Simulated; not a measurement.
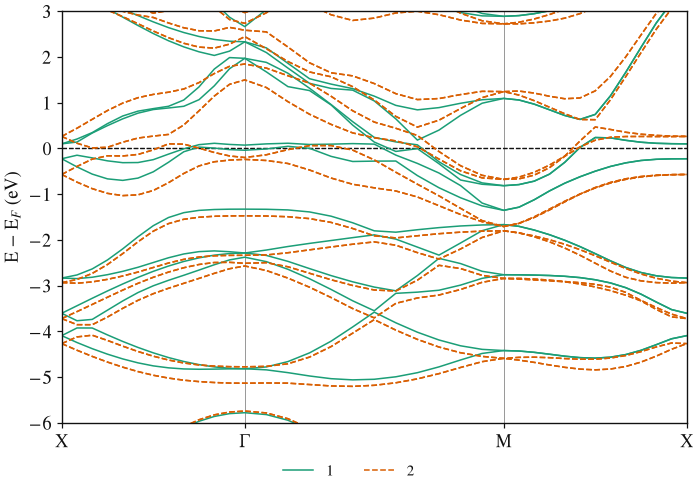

Band structures of a (001) slab cut from PbO (P4/nmm), of composition Pb₂O (not the bulk's), ended by Pb planes, 6 atoms in the cell, by two methods on the same cell. Each is counted from its own Fermi level.

Which curve is which? The methods: PBEsol, PBEsol+SOC.

1 is PBEsol; 2 is PBEsol+SOC. PBEsol gives a metal and PBEsol+SOC gives a metal. Spin-orbit coupling splits levels that are degenerate without it.

Settings. PBEsol: DFT PBEsol, scalar-relativistic, plane waves, PAW, no spin polarisation, 7×7×1 k mesh, 420 eV cutoff, Gaussian smearing of 0.05 eV. PBEsol+SOC: DFT PBEsol, spin-orbit coupling, plane waves, PAW, 7×7×1 k mesh, 420 eV cutoff.

Cost: of two timed runs behind this (inputs of 6 atoms), the shorter needed 55 s of wall time and the longer 6.9 min, on 2 threads of Arm Neoverse V1. The hosts were shared with other jobs. The program was a development build.
